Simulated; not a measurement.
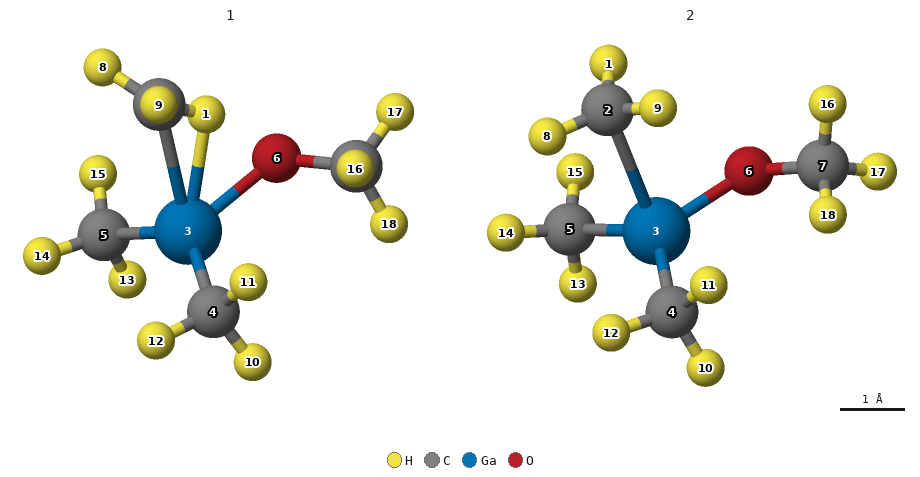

Two geometries of C4H12GaO (multiplicity 2) (started from a transition state, displaced along its imaginary mode), drawn at one scale. One is the start of a relaxation, the other its converged end. Style: ball-and-stick. Shown at a tilt.

All numbers below come from an electronic-structure code, UKS PBE0-D4/def2-TZVP. Set-up: force threshold 0.005 eV/Å; at most 200 steps.

> Which geometry has the lower energy?

Structure 2 is the relaxed one. The energy falls by 1.459 eV in 57 accepted moves (68 points after the start). The largest force component goes from 8 to 0.0025 eV/Å. The line search rejected the trial steps at points 14, 15, 22, 37, 38, 41, 48, 49 and more of the run, counted from 0. The forces were under the threshold at step 32 (counted from 0), but the run went on from there. The atom that moves furthest after the best rigid fit is H8 (1.36 Å). Largest moves by element: H 1.36 Å, O 0.32 Å, C 0.23 Å, Ga 0.17 Å. Among the contacts that change: H1–Ga3 1.937 → 2.803 Å, H1–C2 0.941 → 1.082 Å, C2–Ga3 2.313 → 2.442 Å, Ga3–O6 1.872 → 1.818 Å. Among the angles between lasting bonds that change: H1–C2–Ga3 55.2° → 97.9°, Ga3–C2–H8 117.8° → 96.7°, Ga3–C2–H9 117.1° → 98.1°. Among other motions, groups turn about C2–Ga3 by about 55°, O6–C7 by about 50°. The run took about 220 s of wall time on a shared GPU.

Hardware: one NVIDIA H100 GPU, with 4 threads of AMD EPYC 7R13. The host and GPU were shared with other jobs. The program was a development build.
